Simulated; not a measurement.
```xyz
10
charge 0, multiplicity 1
Sn   -0.1924   -0.6437    0.7105
N     1.6222    0.2179    0.6846
Cl   -0.0084   -2.5294   -0.6409
Cl   -0.6527   -1.3483    2.8877
C    -1.8029    0.5504    0.0431
H     1.9491    0.4484    1.6158
H     2.3110   -0.3931    0.2610
H    -1.6153    0.8488   -0.9877
H    -1.8776    1.4315    0.6797
H    -2.7205   -0.0323    0.1045
```

What structure does this define?

The molecule is CH₅Cl₂NSn. Coordination: 1 Sn tetrahedral; 1 N trigonal pyramidal; 1 C tetrahedral.

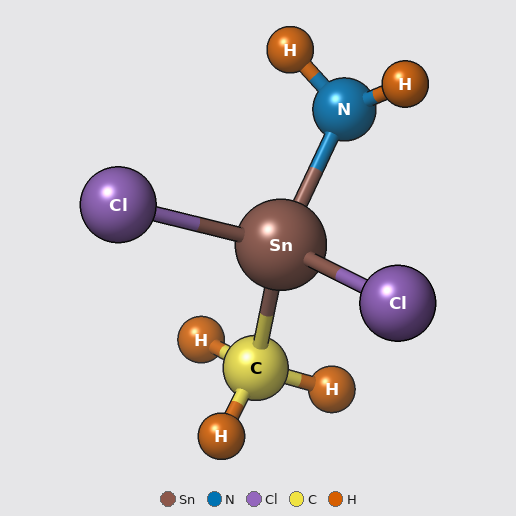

(Drawn from a calculation with the program.)

Run time: the run behind this (10 atoms in its input) took 4.8 s (wall time) on one NVIDIA H100 GPU, with 2 threads (processor not recorded). The GPU was shared with other jobs. The program was a development build.
